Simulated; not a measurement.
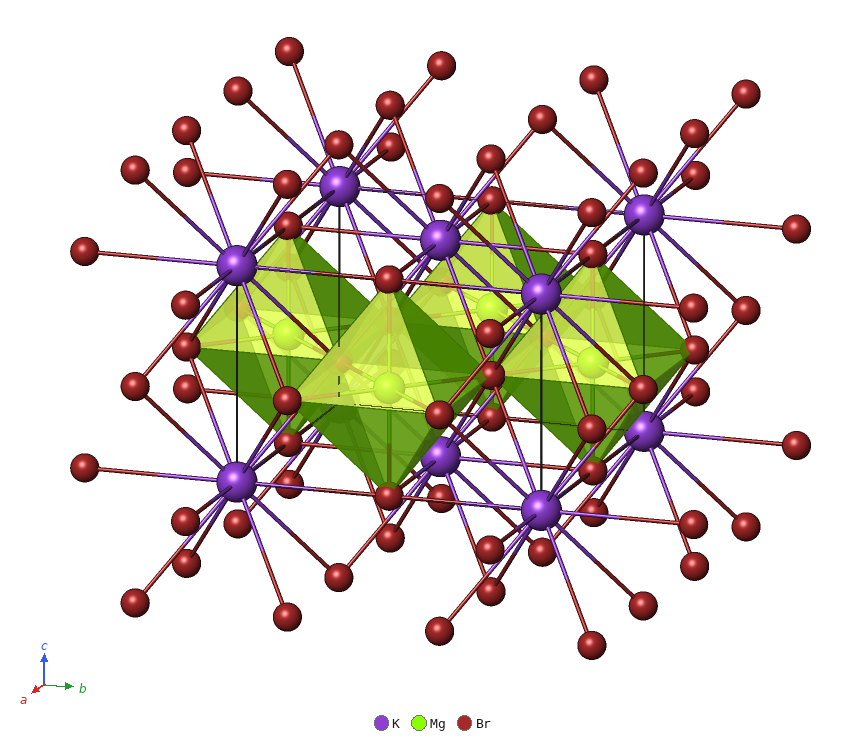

A polyhedral rendering, viewed slightly off an axis. Lines trace the edges of the conventional unit cell. Some neighbours outside the box are added.

KMgBr3, space group Cmmm (No. 65), a = 7.387 Å, b = 7.612 Å, c = 5.303 Å, α = 90.00°, β = 90.00°, γ = 90.00°. The structure was taken from a structure type filled with these elements by a generator (whether the compound takes this form wasn't checked). The cell was then strained or its atoms displaced on purpose. An electronic-structure calculation with the program was run on it.

This one geometry was computed with an electronic-structure code (DFT, plane waves, PAW) at three levels of theory: PBE, r2SCAN and HSE06. It was relaxed with r2SCAN and then strained.

**How does the band gap change with the level of theory?**

PBE: a gap of 2.77 eV, indirect; r2SCAN: a gap of 3.59 eV, indirect; HSE06: a gap of 3.95 eV, indirect.

**Collect the results in a table.**

| level | cutoff (eV) | k-mesh of the run's cell | gap (eV) | pressure (GPa) |
| --- | --- | --- | --- | --- |
| PBE | 420 | 6×6×6 | 2.77 | 0.9 |
| r2SCAN | 500 | 6×6×6 | 3.59 | 0.0 |
| HSE06 | 420 | 4×4×4 | 3.95 | 0.3 |

Gaps are taken on the k-mesh, the band path or extra points of each run.

Wall times with 5 atoms in the input: PBE single point, 2.7 s; r2SCAN single point, 6.9 s; HSE06 single point, 41 s. They ran on 4 threads of Arm Neoverse V2. The times give a sense of scale, and aren't a controlled comparison. The hosts were shared, so the times are rough. The program was a development build.
